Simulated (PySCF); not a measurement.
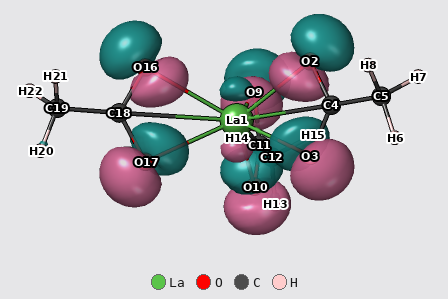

Figure 1: C6H9LaO6. The HOMO at ±0.1 Å⁻³ᐟ² (teal and pink are the two phases), seen from one side.

Core potentials replace the inner electrons of La.

Level of theory: RKS B3LYP, La lcecp-1-SVP with ECP46, O def2-SVP, C def2-SVP, H def2-SVP; non-relativistic Hamiltonian with scalar-relativistic core potentials where named; density fitting (PySCF 2.14.0).

Input file:

```
mol = gto.M(atom='''
La     0.00000     0.00000    -0.00046
O      2.21761     0.00000     1.08606
O      2.21575     0.00000    -1.11865
C      2.85393     0.00000    -0.01865
C      4.36028     0.00000    -0.00721
H      4.76282     0.00000    -1.02727
H      4.71692     0.88449     0.54290
H      4.71692    -0.88449     0.54290
O     -1.10881     1.92051     1.08606
O     -1.10788     1.91890    -1.11865
C     -1.42697     2.47158    -0.01866
C     -2.18014     3.77611    -0.00721
H     -2.38141     4.12472    -1.02728
H     -3.12445     3.64272     0.54290
H     -1.59247     4.52722     0.54290
O     -1.10880    -1.92051     1.08606
O     -1.10787    -1.91890    -1.11865
C     -1.42696    -2.47158    -0.01866
C     -2.18014    -3.77611    -0.00721
H     -2.38141    -4.12473    -1.02728
H     -1.59246    -4.52722     0.54290
H     -3.12445    -3.64273     0.54290''',
    basis={'La': 'lcecp-1-SVP', 'O': 'def2-SVP', 'C': 'def2-SVP', 'H': 'def2-SVP'},
    ecp={'La': 'lcecp-1-SVP'},
    charge=0, spin=0)
mf = dft.RKS(mol, xc='B3LYP')
mf.grids.atom_grid = (75, 302)  # f atoms: at least (60, 302), unpruned
mf = mf.density_fit()  # La AutoAux, O def2-universal-JKFIT, C def2-universal-JKFIT, H def2-universal-JKFIT
mf.conv_tol = 1e-09; mf.max_cycle = 55
mf.kernel(dm0)
```

Run with:

```sh
OMP_NUM_THREADS=4 python run.py
```

Question: Where does this orbital lie, and at what energy?

Answer: By Hirshfeld shares it lies mainly on O3 (about 15 %), O10 (about 15 %), O17 (about 15 %), O9 (about 15 %), O16 (about 15 %) and O2 (about 15 %); largely a combination of lone pairs on O3, O10, O17, O9, O16 and O2. Its energy is −7.82 eV.

Run time: the PySCF run behind this (22 atoms in its input) took 29 s on 4 threads of Arm Neoverse V1. The host was shared with other jobs, which can slow a run.
